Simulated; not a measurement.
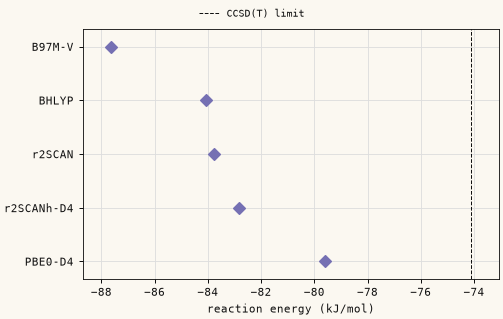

Electronic reaction energy of C₂H₆Cl₂Ge ([CH3][Ge]([CH3])([Cl])[Cl]) + HCl (Cl) → CH₃Cl₃Ge ([CH3][Ge]([Cl])([Cl])[Cl]) + CH₄ (C) (SMILES in brackets) at several levels (functionals in def2-TZVPP unless a basis is named), isolated molecules at PBE0-D4 triple-zeta geometries, minima by their frequencies, no zero-point or thermal terms. The line is frozen-core CCSD(T) at the basis limit (MP2 extrapolated from triple and quadruple zeta, plus CCSD(T) less MP2 in a smaller set). No dispersion term is added to BHLYP and r2SCAN.

**Which level comes closest to the line (CCSD(T) limit), and which misses most?**

Closest PBE0-D4 (−79.6 kJ/mol), against −74.1 kJ/mol; farthest B97M-V (−87.6 kJ/mol).

**Give the values.**

| level | kJ/mol | less CCSD(T) limit |
| --- | --- | --- |
| B97M-V | −87.6 | −13.5 |
| BHLYP | −84.1 | −10.0 |
| r2SCAN | −83.8 | −9.7 |
| r2SCANh-D4 | −82.8 | −8.7 |
| PBE0-D4 | −79.6 | −5.5 |
| CCSD(T) limit | −74.1 | 0.0 |

Known limits of this run: no scalar relativity up to krypton; outer-core shells are correlated without core-valence functions, which makes the correlated values less sure.
